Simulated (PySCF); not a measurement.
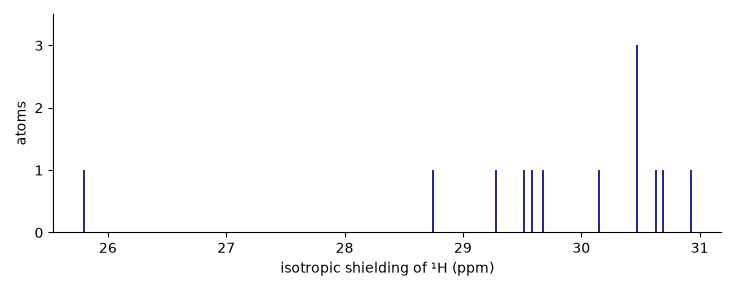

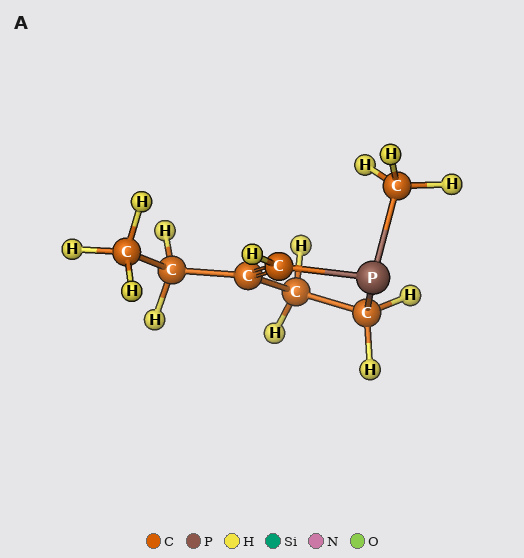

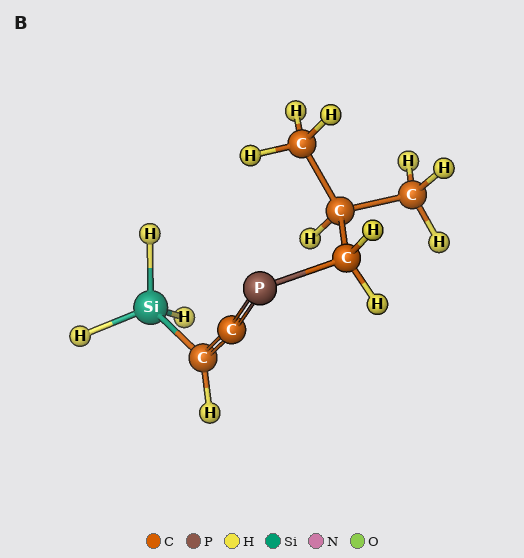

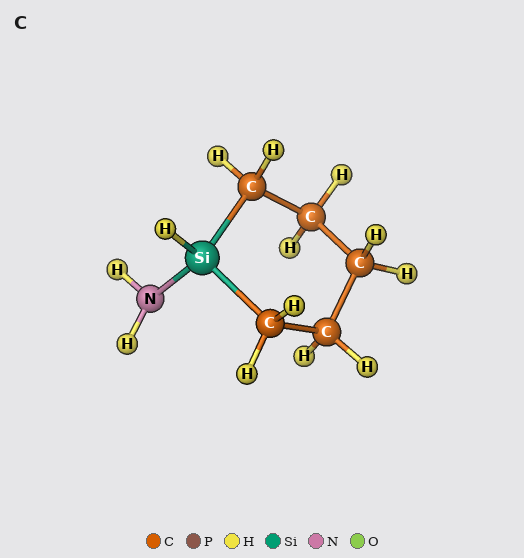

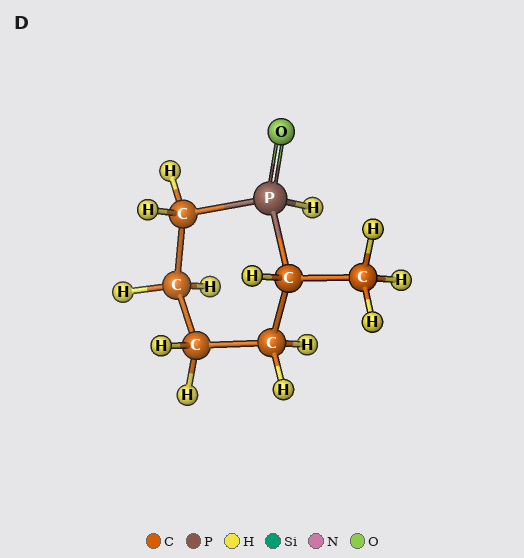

The sticks are computed shieldings of one of the molecules, for one fixed geometry (GFN2-xTB) with near-equal lines merged to their mean. Low shielding means a high chemical shift. Method: GIAO PBE0/pcSseg-1 NMR shielding, non-relativistic, gas phase (PySCF 2.14.0).

> Which molecule gives this pattern?

A, `CCC1=CP(C)CC1`. Its 13 H atoms give lines at 25.79, 28.75, 29.28, 29.52, 29.58, 29.68, 30.15, 30.47 (3 atoms), 30.63, 30.69, 30.93 ppm.

The geometry is semi-empirical. Around P, Si such bond lengths and angles can be off by a tenth of an ångström or more and by several degrees, and values that hang on the shape move with them.

Cost: 4 timed runs behind this (PBE0/pcSseg-1 NMR shielding; inputs of 20 to 21 atoms) took 27 to 43 s of wall time each, on one thread of Arm Neoverse V1 or Arm Neoverse V2. The hosts were shared with other jobs, which can slow a run.
